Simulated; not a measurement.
**Ge2MoN4 (monolayer): band edges against the vacuum level**

Wanted: ionisation potential and electron affinity of Ge2MoN4 (monolayer) from density functionals and G0W0.

Calculated with an electronic-structure code; density functionals and G0W0, plane waves, PAW, Coulomb interaction cut off across the vacuum.

## Step 1: The starting structure

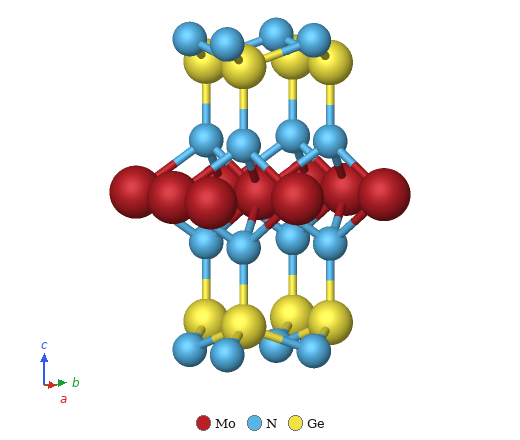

Start, viewed from the side, with the c axis up; molybdenum red, nitrogen blue, germanium yellow. 2×2×1 cells are drawn. Bonds to atoms that aren't drawn are left out. Some periodic images of atoms are drawn too.

The cell holds 7 atoms: 1 Mo, 4 N and 2 Ge. Cell: a = 2.974 Å, b = 2.974 Å, c = 37.700 Å, α = 90.0°, β = 90.0°, γ = 120.0°. Vacuum lies along c.

The structure was relaxed with LDA. The runs that relaxed it are not among those shown. The Coulomb interaction is cut off across the vacuum.

## Step 2: LDA, 9×9×1 mesh

Levels along a band path, at the cheap level, show where the edges lie and whether the meshes to come will hold them.

This step: DFT, LDA, plane waves, PAW; PAW set soft_1.

Input file input.yaml:

```yaml
crystal:
  lattice:
    - [2.9743497379, 0.0, 0.0]
    - [-1.4871748689, 2.5758624327, 0.0]
    - [0.0, 0.0, 37.7]
  atoms:
    - { symbol: Mo, position: [0.0, 0.0, 0.5] }
    - { symbol: "N", position: [0.3333333333, 0.6666666667, 0.5317146755] }
    - { symbol: "N", position: [0.3333333333, 0.6666666667, 0.4682853245] }
    - { symbol: Ge, position: [0.3333333333, 0.6666666667, 0.5806690192] }
    - { symbol: Ge, position: [0.3333333333, 0.6666666667, 0.4193309808] }
    - { symbol: "N", position: [0.6666666667, 0.3333333333, 0.5964224723] }
    - { symbol: "N", position: [0.6666666667, 0.3333333333, 0.4035775277] }
  periodic: [true, true, false]
kpoints:
  mp_grid: { grid: [9, 9, 1] }
  band_path:
    path:
      - [0, 0, 0]
      - [0.5, 0, 0]
      - [0.3333333333333, 0.3333333333333, 0]
      - [0, 0, 0]
    npoints: 10
hamiltonian:
  xc: lda
  pseudopotentials: { kind: paw, paw: { folder: soft_1 }, xc_functional: pbe }
scf:
  occupations: { method: fermi_dirac, width: 0.02 }
  n_extra_bands: 6
output:
  eigenvalues: true
  write_density: true
  write_potential: true
  elf: true
  volumetric_format: npy
```

On the command line:

```
$ dft run input.yaml --threads 4 --pin off --max-ram 17510MiB --backend cpu --events-out ev --progress --plain --runs-dir out
```

Numbers of over 12 decimals in the logs are rounded to 6 here.

What it wrote:

```text
scf.n_extra_bands = 6 over 31 filled bands (N_el = 62.0): the run solves 37 bands
Engine: dft, aarch64-unknown-linux-gnu
Pseudopotentials: kind: paw
Pseudopotential: Mo, paw, valence charge 14, recommended cutoff 420 eV (normal), soft_1/Mo.paw
Pseudopotential: N, paw, valence charge 5, recommended cutoff 420 eV (normal), soft_1/N.paw
Pseudopotential: Ge, paw, valence charge 14, recommended cutoff 420 eV (normal), soft_1/Ge.paw
Functional definition: SPW92
  exchange = slater_x
  correlation = pw_c
Crystal: 7 atoms, lattice volume = 288.839 Å³
Basis set: ecut = 420 eV, 5513 PW (Γ)
Bands: 37, of which v1, the nominal top of the filled ones, is band 31 counted from 1 (30 counted from 0)
Symmetry: 12 space group operations
Space group: P-6m2 (ITA 187), of the structure as read, at distance tolerance 6.6e-5 Å
k-points: 12 of 81 (time reversal used)
Non-local potential: Mo, projectors of the file, l = 0: 3, l = 1: 2, l = 2: 2, l = 3: 1
Non-local potential: N, projectors of the file, l = 0: 2, l = 1: 2, l = 2: 1
Non-local potential: Ge, projectors of the file, l = 0: 2, l = 1: 2, l = 2: 3, l = 3: 1
PAW form: soft (Blöchl's): semilocal exchange-correlation on the pseudo side does not see the compensation charge
PAW frozen core: Mo, regenerated for the run's functional, and the local potential with it (the file was generated under x = pbe(κ = 0.804, μ = 0.219515), c = pbe(β = 0.066725))
PAW frozen core: N, regenerated for the run's functional, and the local potential with it (the file was generated under x = pbe(κ = 0.804, μ = 0.219515), c = pbe(β = 0.066725))
PAW frozen core: Ge, regenerated for the run's functional, and the local potential with it (the file was generated under x = pbe(κ = 0.804, μ = 0.219515), c = pbe(β = 0.066725))
PAW one-centre angular grid: Mo, 590 points (default); XC on 64 Gauss nodes
PAW one-centre angular grid: N, 110 points (default); XC on 64 Gauss nodes
PAW one-centre angular grid: Ge, 590 points (default); XC on 64 Gauss nodes
Initial density: superposition of atomic densities (neutral atoms: chi_scale 0, normalization atom)
Initial wavefunctions: pseudopotential atomic-orbital guess
Functional: x = slater, c = lda
SCF iter   1: F=—  HF=-14781.401486 eV  |F-HF|=—  |Δ(HF+E_count)|=         —  Δρ=9.97e-2  dr2=3.37e1  ethr=3.10e-3  ⟨swp⟩=13.2  Hψ=3016  notcnv=0
preconditioner: auto → Resta (q_TF=auto, 2.111 Å⁻¹)  ε∞=1.8  [insulator: Δε(μ)=1.239 eV  Ē_g=18.149 eV  σ=0.020 eV  W_gap=1.00  n_scr=24 (ndim 8)  ℏωp=16.1 eV  f_vac=0.716  D(μ)=0.00/eV (n_scr^D=0)  ε∞_Penn≈1.8  vacuum switching on, ρ_ref=2.4e-2 e/Å³]
SCF iter   2: F=—  HF=-14775.522619 eV  |F-HF|=—  |Δ(HF+E_count)|=    5.88e0  Δρ=6.89e-2  dr2=2.15e1  ethr=3.10e-3  ⟨swp⟩=5.7  Hψ=1529  notcnv=0  defer=23
preconditioner: auto → LDOS  [insulator: Δε(μ)=0.187 eV  Ē_g=16.779 eV  σ=0.020 eV  W_gap=0.83  n_scr=24 (ndim 8)  ℏωp=16.1 eV  f_vac=0.721  D(μ)=1.03/eV (n_scr^D=8)  ε∞_Penn≈1.9  β→1.0]
SCF iter   3: F=—  HF=-14772.586532 eV  |F-HF|=—  |Δ(HF+E_count)|=    2.94e0  Δρ=1.57e-2  dr2=7.32e-1  ethr=3.10e-3  ⟨swp⟩=4.8  Hψ=1260  notcnv=0  defer=17
SCF iter   4: F=—  HF=-14772.573494 eV  |F-HF|=—  |Δ(HF+E_count)|=   1.30e-2  Δρ=1.20e-2  dr2=8.74e-1  ethr=1.18e-3  ⟨swp⟩=4.7  Hψ=1152  notcnv=0  defer=17
SCF iter   5: F=—  HF=-14772.446066 eV  |F-HF|=—  |Δ(HF+E_count)|=   1.27e-1  Δρ=4.82e-3  dr2=2.36e-1  ethr=1.18e-3  ⟨swp⟩=4.8  Hψ=916  notcnv=0  defer=18
SCF iter   6: F=—  HF=-14772.411682 eV  |F-HF|=—  |Δ(HF+E_count)|=   3.44e-2  Δρ=1.75e-3  dr2=3.29e-2  ethr=3.81e-4  ⟨swp⟩=3.8  Hψ=785  notcnv=0  defer=19
SCF iter   7: F=—  HF=-14772.407780 eV  |F-HF|=—  |Δ(HF+E_count)|=   3.90e-3  Δρ=4.73e-4  dr2=6.63e-4  ethr=5.30e-5  ⟨swp⟩=4.8  Hψ=940  notcnv=0  defer=19
SCF iter   8: F=—  HF=-14772.408015 eV  |F-HF|=—  |Δ(HF+E_count)|=   2.34e-4  Δρ=1.79e-4  dr2=1.05e-4  ethr=1.07e-6  ⟨swp⟩=3.6  Hψ=1091  notcnv=0  defer=19
SCF iter   9: F=—  HF=-14772.408004 eV  |F-HF|=—  |Δ(HF+E_count)|=   1.07e-5  Δρ=8.36e-5  dr2=2.84e-5  ethr=1.70e-7  ⟨swp⟩=3.8  Hψ=1102  notcnv=0  defer=19
SCF iter  10: F=—  HF=-14772.408143 eV  |F-HF|=—  |Δ(HF+E_count)|=   1.39e-4  Δρ=2.03e-5  dr2=1.89e-6  ethr=4.59e-8  ⟨swp⟩=2.8  Hψ=893  notcnv=0  defer=19
SCF iter  11: F=-14772.408143 eV  HF=-14772.408143 eV  |F-HF|=3.61e-8  |Δ(HF+E_count)|=   1.08e-7  Δρ=4.99e-6  dr2=7.16e-8  ethr=1.61e-10  ⟨swp⟩=16.8  Hψ=2888  notcnv=0
SCF 1 converged in 11 iterations: F = -14772.408143 eV  dr2 = 7.16e-8
[...]
NSCF: frozen V_eff on 31 k-points
WARN: The output density's exchange-correlation potential varies sharply where the density is thin. Do not read a vacuum level from v_tot or v_xc, or from such a field of the output density. On a cell that repeats whose density bears no net charge and no dipole along the vacuum's axis use v_es (v_loc + v_h of the components); under efield.dipole_correction with no amplitude use v_es + v_field, which holds any externa [...]
SCF converged after 11 iterations
Free energy (F): -14772.408143 eV
Harris-Foulkes:  -14772.408143 eV  (|F-HF|=3.61e-8)
Internal energy: -14772.408143 eV  (E = F + TS)
E sigma→0 (E₀):  -14772.408143 eV
Fermi energy:    -5.206498 eV
--- Per-component energies (eV) ---
  E_band       = -1456.204482
  E_kinetic    = 1126.408261
  E_local      = -297718.050107  (includes V_loc(G=0)·N_el)
  E_nonlocal   = 750.889148
  E_hartree    = 147945.856631
  E_xc         = -552.337600
  E_vxc        = -649.525221  (∫ρ·V_xc dr)
  E_paw        = -7455.474978  (= ΣΔE_a)
  E_vpaw       = -857.659868  (= ΣTr[D̂ρ^β])
  E_aug_tail   = 0.003548  (compensation charges beyond the density's cutoff)
  E_ewald      = 141125.687310
  E_core_change = 4.609645  (= ΣΔE_core)
  E_smearing   = -0.000000  (= −TS)
  E_closure    = 0.000000  (closes the sum)
  Σ components = -14772.408143   (vs F -14772.408143, Δ=0.00e0)
--- Band table (eV; the first three rows and the last of 12) ---
  k-point 0: bands = [... 27 lower, -8.5023, -8.5023, -7.7114, -5.7120, -3.3876, -3.3225, -2.9656, -2.9656, ... 2 higher]
  k-point 1: bands = [... 27 lower, -8.8115, -8.7065, -7.5370, -5.8225, -3.6103, -3.2837, -2.9674, -2.6342, ... 2 higher]
  k-point 2: bands = [... 27 lower, -9.1534, -9.0869, -7.7108, -6.5961, -3.4042, -3.1203, -3.0142, -1.9072, ... 2 higher]
  k-point 11: bands = [... 27 lower, -8.6922, -8.3733, -8.1519, -6.4251, -4.6876, -2.3215, -1.5596, -0.9734, ... 2 higher]
```

The job ended after 19 s (4 threads of Arm Neoverse N1, shared host; peak memory 0.68 GiB; 74 s of CPU time).

The column dr2 measures how far the density is from self-consistency, as an energy; F and HF (Harris–Foulkes) agree once it is small.

This step gave:

```
filled bands                    : 31
gap                             : 1.010 eV
valence top at                  : k = (0.050, 0.000, 0.000)
conduction bottom at            : K
least direct gap                : 1.738 eV
cell height                     : 37.70 Å
thickness between outer atoms   : 7.270 Å
ionisation potential (top face) : 5.697 eV
electron affinity (top face)    : 4.687 eV
```

The gap is indirect, with the least direct gap 0.73 eV higher.

Table of planar mean of the electrostatic potential energy by height above the sheet's middle:

```csv
height above the sheet's middle (Å),planar mean of the electrostatic potential energy (eV)
-8,-6.5e-5
-6,-0.0154
-4,-11.2
-2,-5.71
0,-27.2
2,-5.71
4,-11.2
6,-0.0154
8,-6.5e-5
```

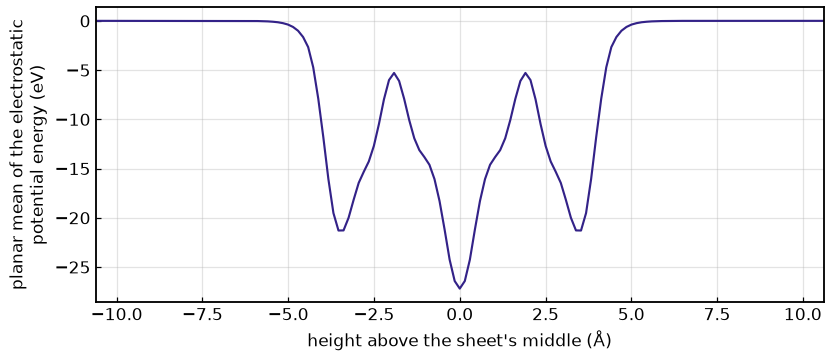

Planar mean of the electrostatic potential energy, plotted against height above the sheet's middle.

## Step 3: HSE06, 6×6×1 mesh

HSE06 mixes in a quarter of exact exchange at short range. Exchange couples all pairs of k points, which makes a full band path dear, so levels are read on the mesh and at chosen points.

This step: DFT, HSE06, plane waves, PAW; PAW set soft_1.

input.yaml, the sections that differ from step 2:

```yaml
kpoints:
  mp_grid: { grid: [6, 6, 1] }
  band_path:
    path:
      - [0.0, 0.0, 0.0]
      - [0.5, 0.0, 0.0]
      - [0.3333333333, 0.3333333333, 0.0]
      - [0.05, 0.0, 0.0]
    npoints: 1
hamiltonian:
  xc: hse06
  pseudopotentials: { kind: paw, paw: { folder: soft_1 } }
scf:
  occupations: { method: fixed }
  n_extra_bands: 6
  convergence: { dr2_threshold: 1.0e-10 }
# crystal, output: as in step 2
```

What it wrote:

```text
[...]
davidson cushion auto → on  (no smearing: the cushion is to keep the highest requested band from converging to the state above it; pin scf.eigensolver.cushion to override)
Crystal: 7 atoms, lattice volume = 288.839 Å³
Basis set: ecut = 420 eV, 5513 PW (Γ)
Bands: 37, of which v1, the nominal top of the filled ones, is band 31 counted from 1 (30 counted from 0)
Symmetry: 12 space group operations
[...]
k-points: 7 of 36 (time reversal used)
[...]
iter 1 solved again at ethr=5.90e-2 eV; its pass at ethr=1.00e-1 eV (dr2=3.66e1 eV) is discarded
[...]
SCF iter  11: F=-15083.320168 eV  HF=-15083.320168 eV  |F-HF|=4.93e-7  |Δ(HF+E_count)|=   4.05e-5  Δρ=2.38e-5  dr2=1.06e-6  ethr=3.56e-7  ⟨swp⟩=3.0  Hψ=618  notcnv=0
SCF 1 stopped early in 11 iterations: F = -15083.320168 eV  dr2 = 1.06e-6
[...]
NSCF: frozen V_eff on 4 k-points
[...]
hybrid SCF converged: 2 outer / 15 inner (+11 warm-up), last move |dexx| = 2.38e-6 eV, tail = 3.76e-8 eV
Stability not checked: this state was not tested for a lower state beside it, because the functional holds exact exchange (a hybrid, or Hartree-Fock), whose exchange loop this test does not read (fock_operator; see scf.lower_state_search)
Free energy (F): -15086.811326 eV
Frozen-core exchange: fock
[...]
Internal energy: -15086.811326 eV  (E = F + TS)
E sigma→0 (E₀):  -15086.811326 eV
Fermi energy:    -5.814765 eV
[...]
--- Band table (eV; the first three rows and the last of 7) ---
  k-point 0: bands = [... 27 lower, -8.9940, -8.9940, -8.2167, -5.8148, -2.5368, -2.3753, -2.1754, -2.1754, ... 2 higher]
  k-point 1: bands = [... 27 lower, -9.5447, -9.4607, -8.1270, -6.4219, -2.7948, -2.3617, -2.3452, -1.3816, ... 2 higher]
  k-point 2: bands = [... 27 lower, -9.6430, -9.1963, -8.4314, -7.3219, -2.5994, -2.5392, -2.0855, -1.1048, ... 2 higher]
  k-point 6: bands = [... 27 lower, -9.2887, -9.1540, -8.8653, -6.5365, -4.4247, -1.4732, -0.5409, 0.0310, ... 2 higher]
  the weakly bound empty levels are not read free of the cell's end (exact_exchange)
```

The job ended after 2.4 min (4 threads; peak memory 4.1 GiB).

Numbers from this step:

* gap: 1.390 eV
* valence top at: Γ
* conduction bottom at: K
* least direct gap: 2.112 eV
* cell height: 37.70 Å
* thickness between outer atoms: 7.270 Å
* ionisation potential (top face): 5.815 eV
* electron affinity (top face): 4.425 eV
* exact-exchange fraction: 0.25

The gap stands +0.38 eV against LDA.

## Step 4: PBE0, 6×6×1 mesh

PBE0 keeps its quarter of exact exchange at all distances, which suits crystals with ε∞ near 4 best.

This step: DFT, PBE0, plane waves, PAW; PAW set soft_1.

Changes to input.yaml since step 3:

```diff
@@ -24,3 +24,3 @@
 hamiltonian:
-  xc: hse06
+  xc: pbe0
   pseudopotentials: { kind: paw, paw: { folder: soft_1 } }
@@ -29,3 +29,2 @@
   n_extra_bands: 6
-  convergence: { dr2_threshold: 1.0e-10 }
 output:
```

What it wrote:

```text
[...]
Crystal: 7 atoms, lattice volume = 288.839 Å³
Basis set: ecut = 420 eV, 5513 PW (Γ)
Bands: 37, of which v1, the nominal top of the filled ones, is band 31 counted from 1 (30 counted from 0)
Symmetry: 12 space group operations
[...]
k-points: 7 of 36 (time reversal used)
[...]
k-point 0: bands = [... 27 lower, -9.3781, -9.3781, -8.6081, -6.1691, -2.1900, -2.0202, -1.8167, -1.8167, ... 2 higher]
  k-point 1: bands = [... 27 lower, -9.9417, -9.8518, -8.5159, -6.7992, -2.4441, -2.0014, -1.9852, -1.0096, ... 2 higher]
  k-point 2: bands = [... 27 lower, -10.0533, -9.5966, -8.8260, -7.7155, -2.2358, -2.1814, -1.7194, -0.7346, ... 2 higher]
  k-point 6: bands = [... 27 lower, -9.6910, -9.5591, -9.2651, -6.8829, -4.1205, -1.1024, -0.1600, 0.4046, ... 2 higher]
  the weakly bound empty levels are not read free of the cell's end (exact_exchange)
[key lines of the parts left out:]
Free energy (F): -15086.665412 eV
Fermi energy:    -6.169117 eV
```

The job ended after 2.4 min (4 threads; peak memory 4.1 GiB).

This step gave:

| Property | Result |
| --- | --- |
| gap | 2.049 eV |
| valence top at | Γ |
| conduction bottom at | K |
| least direct gap | 2.762 eV |
| ionisation potential (top face) | 6.169 eV |
| electron affinity (top face) | 4.120 eV |

The gap stands +1.04 eV against LDA.

## Step 5: G0W0@LDA, 87 bands, 6×6×1 mesh

Now the one-shot GW correction: screening in the RPA, then the self-energy of the levels asked for. This step takes PAW set soft_1 files.

This step: G0W0 on LDA, plane waves, PAW; PAW set soft_1.

Changes to input.yaml since step 4:

```diff
@@ -16,20 +16,12 @@
   mp_grid: { grid: [6, 6, 1] }
-  band_path:
-    path:
-      - [0.0, 0.0, 0.0]
-      - [0.5, 0.0, 0.0]
-      - [0.3333333333, 0.3333333333, 0.0]
-      - [0.05, 0.0, 0.0]
-    npoints: 1
 hamiltonian:
-  xc: pbe0
-  pseudopotentials: { kind: paw, paw: { folder: soft_1 } }
+  xc: lda
+  pseudopotentials: { kind: paw, paw: { folder: soft_1 }, xc_functional: pbe }
 scf:
   occupations: { method: fixed }
-  n_extra_bands: 6
-output:
-  eigenvalues: true
-  write_density: true
-  write_potential: true
-  elf: true
-  volumetric_format: npy
+gw:
+  n_empty_bands: 56
+  ecut_chi: 19.5
+  qp_bands: [v2, c2]
+  qp_kpoints: band_edges
+  screening: { model: contour_deformation }
```

What it wrote:

```text
[...]
Crystal: 7 atoms, lattice volume = 288.839 Å³
Basis set: ecut = 420 eV, 5513 PW (Γ)
Bands: 38, of which v1, the nominal top of the filled ones, is band 31 counted from 1 (30 counted from 0)
Symmetry: 12 space group operations
[...]
k-points: 7 of 36 (time reversal used)
[...]
5    33     -2.6814   -16.1807    -4.0048   -22.3492  0.7436    -0.5692    -0.5177  root
     6    30     -8.1526   -21.3876     3.7779   -17.4427  0.7537    -8.3199    -8.3196  root
     6    31     -6.4291   -20.6598     1.5398   -20.2328  0.7646    -5.3347    -5.3163  root
     6    32     -4.6960   -17.0088    -2.5504   -21.3226  0.7592    -2.8104    -2.9326  root ?
     6    33     -2.3246   -15.6733    -4.1677   -21.9759  0.7440    -0.2277    -0.1897  root
[key lines of the parts left out:]
SCF converged after 11 iterations
Free energy (F): -14772.405742 eV
Fermi energy:    -5.717392 eV
```

The job ended after 43 s (4 threads; peak memory 0.85 GiB).

Numbers from this step:

* bands summed: 87
* plane waves in the screening matrix: 27
* G0W0 gap on the mesh: 1.775 eV
* k of the valence top: 0, 0, 0
* k of the conduction bottom: 0.3333, 0.3333, 0
* starting gap on the mesh: 1.021 eV
* least direct G0W0 gap on the computed points: 2.384 eV

The gap on the mesh goes from 1.02 eV to 1.78 eV, a correction of +0.75 eV. The program marks an edge row as in doubt. Between the two edge states, bare exchange in place of the xc potential would open the gap by 4.60 eV, and correlation takes back 3.84 eV.

## Step 6: G0W0@LDA, 190 bands, 6×6×1 mesh

Another rung: the empty bands reach about as high as the screening cutoff, so the two stay in balance.

Changes to input.yaml since step 5:

```diff
@@ -22,4 +22,4 @@
 gw:
-  n_empty_bands: 56
-  ecut_chi: 19.5
+  n_empty_bands: 159
+  ecut_chi: 39.0
   qp_bands: [v2, c2]
```

What it wrote:

```text
[...]
Crystal: 7 atoms, lattice volume = 288.839 Å³
Basis set: ecut = 420 eV, 5513 PW (Γ)
Bands: 38, of which v1, the nominal top of the filled ones, is band 31 counted from 1 (30 counted from 0)
Symmetry: 12 space group operations
[...]
k-points: 7 of 36 (time reversal used)
[...]
5    33     -2.6814   -16.1807    -4.6851   -22.3492  0.7311    -1.0511    -1.1980  root ?
     6    30     -8.1526   -21.3876     3.8132   -17.4427  0.7378    -8.2845    -8.2843  root
     6    31     -6.4291   -20.6598     1.1632   -20.2328  0.7511    -5.7013    -5.6929  root
     6    32     -4.6960   -17.0088    -2.8997   -21.3226  0.7461    -3.2177    -3.2820  root
     6    33     -2.3246   -15.6733    -4.8272   -21.9759  0.7320    -0.6954    -0.8492  root ?
[key lines of the parts left out:]
SCF converged after 11 iterations
Free energy (F): -14772.405742 eV
Fermi energy:    -5.717392 eV
```

Elapsed: 98 s, on 4 threads; peak memory 1.5 GiB; 6.2 min of CPU time.

Numbers from this step:

```
bands summed                                 : 190
plane waves in the screening matrix          : 189
G0W0 gap on the mesh                         : 1.727 eV
k of the valence top                         : 0, 0, 0
k of the conduction bottom                   : 0.3333, 0.3333, 0
starting gap on the mesh                     : 1.021 eV
least direct G0W0 gap on the computed points : 2.411 eV
```

Against the run with 6×6×1 mesh, 56 empty bands, screening to 19.5 eV, PAW set soft_1 files, the gap moves by −0.05 eV.

(Continued in part 2 of 2.)

[Paths, hosts, dates, memory and timing lines, banners, echoed tables and standing remarks are left out of the program output.]

[Logs are printed without paths, hosts, clocks, repeated set-up lines and the standing remarks that a program may print on its own settings, such as how far it seeks lower states.]

[Runs of the session that timed out or met a known fault of the program may be left out.]

[Cells called generated may have been cut or substituted from an entry of the Crystallography Open Database or the Materials Project.]

[Hosts, paths, dates, database ids (printed as entryN), source tags and the programs' standing remarks are cut or masked in the printed files.]
